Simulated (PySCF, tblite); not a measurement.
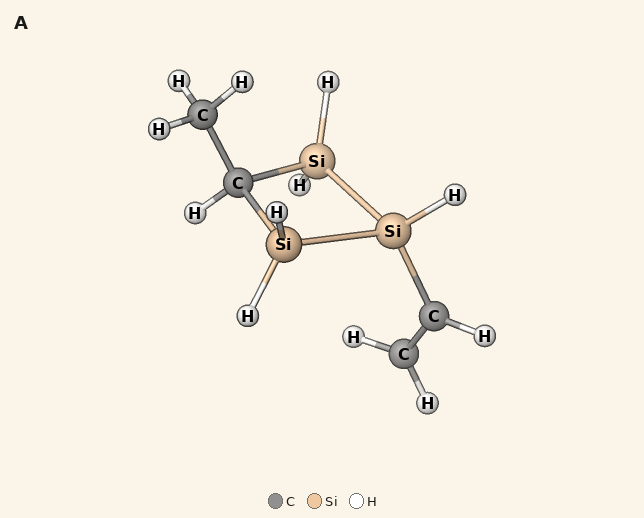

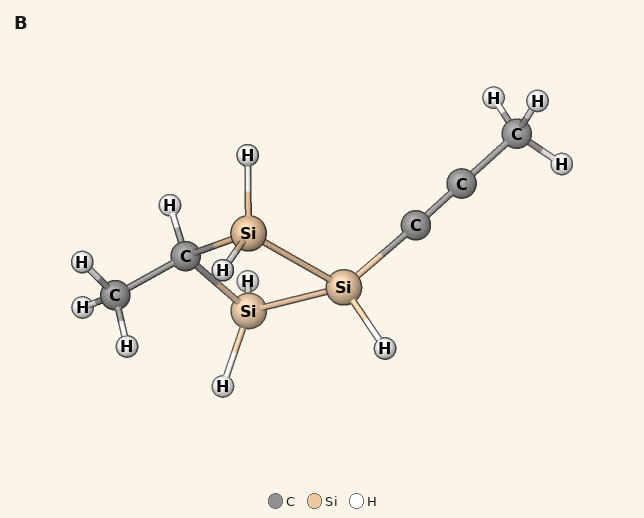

Two related species, optimised with GFN2-xTB; properties computed with PySCF 2.14.0. Both: charge 0, singlet.

### What are A and B?

A is C4H12Si3 (C=C[Si@H]1[SiH2][C@H](C)[SiH2]1), B is C5H12Si3 (CC#C[Si@H]1[SiH2][C@H](C)[SiH2]1).

Compare them. With PBE0/pcSseg-1: dipole moment (D), HOMO–LUMO gap (eV), HOMO energy (Kohn–Sham orbital) (eV).

| quantity | A | B |
| --- | --- | --- |
| dipole moment (D) | 0.51 | 1.31 |
| HOMO–LUMO gap (eV) | 6.23 | 6.16 |
| HOMO energy (Kohn–Sham orbital) (eV) | −7.12 | −7.01 |

Each is one conformer, and GFN2-xTB frequency runs at these geometries show minima.

The geometry is semi-empirical. Around Si such bond lengths and angles can be off by a tenth of an ångström or more and by several degrees, and values that hang on the shape move with them.

Wall-clock times with 19 to 20 atoms in the input: PBE0/pcSseg-1 NMR shielding in PySCF (2 runs), 64 to 82 s each. They ran on one thread of Arm Neoverse N1. Each time covers all that its run computed. The hosts were shared with other jobs.
